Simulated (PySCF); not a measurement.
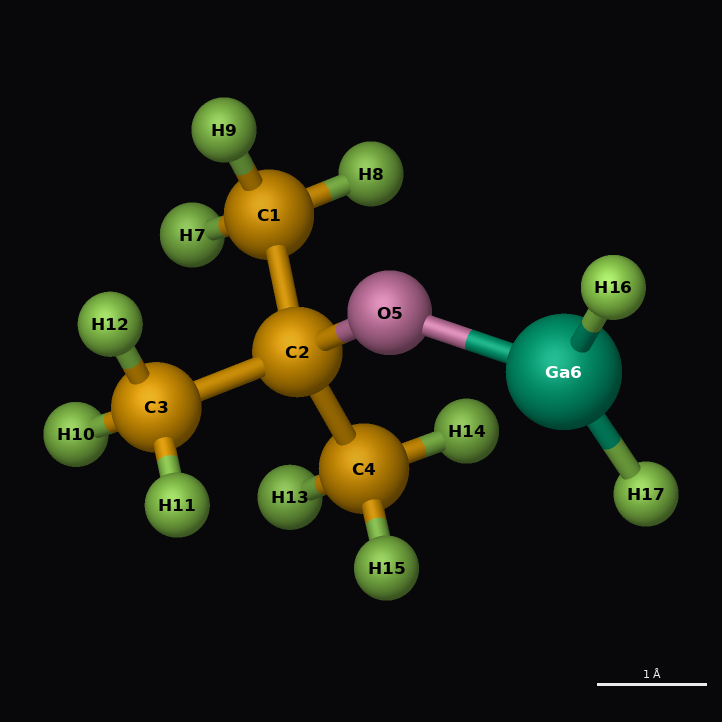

Numbered structure. Computed geometry: PBE0-D3(BJ)/def2-SVP optimisation. No frequency run is at hand to confirm it as a minimum.

### How are the neighbours of atom 6 arranged?

Ga6 has 3 neighbours (O5 at 1.78, H16 at 1.56, H17 at 1.56 Å); the arrangement is trigonal planar.

### How are the neighbours of atom 1 arranged?

C1 has 4 neighbours (C2 at 1.53, H7 at 1.10, H8 at 1.10, H9 at 1.10 Å); the arrangement is tetrahedral.

### Describe the coordination of atom 4.

C4 has 4 neighbours (C2 at 1.53, H13 at 1.10, H14 at 1.10, H15 at 1.10 Å); the arrangement is tetrahedral.

### Describe the coordination of atom 2.

C2 has 4 neighbours (C1 at 1.53, C3 at 1.53, C4 at 1.53, O5 at 1.41 Å); the arrangement is tetrahedral.

### What is the dihedral angle C4–C2–O5–Ga6?

1° in size, that is syn (eclipsed).

The PBE0-D3(BJ)/def2-SVP geometry optimisation behind this (17 atoms in its input) took 84 s of wall time on one thread (processor not recorded).
